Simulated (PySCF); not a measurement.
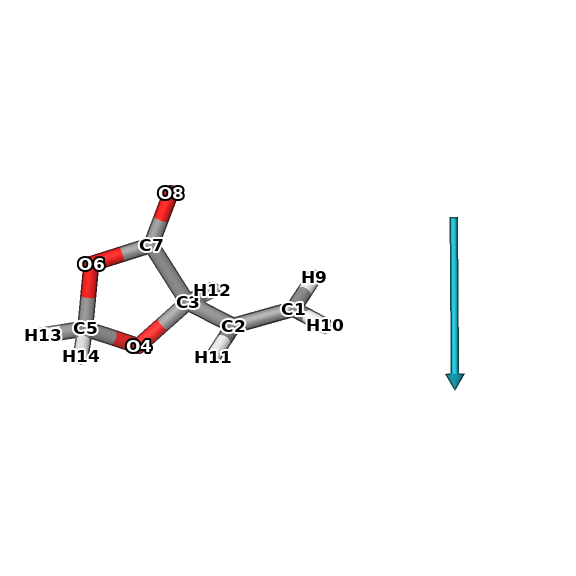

The arrow beside the molecule shows the direction of the dipole moment, from the negative to the positive end (its length means nothing). The computed structure is the end point of a GFN2-xTB optimisation. No frequency run is at hand to confirm it as a minimum. Level of theory: CAM-B3LYP/def2-SVPD, gas phase (PySCF 2.14.0).

### Estimate the dipole moment.

2.87 D; it points from the side of O8 to the side of H11, H14 (the outermost atoms at the two ends).

The TDDFT CAM-B3LYP/def2-SVPD run behind this (14 atoms in its input) took 88 s (wall time) on one thread of Arm Neoverse N1, with a peak memory of 0.97 GiB. The host was shared, so the time is rough.
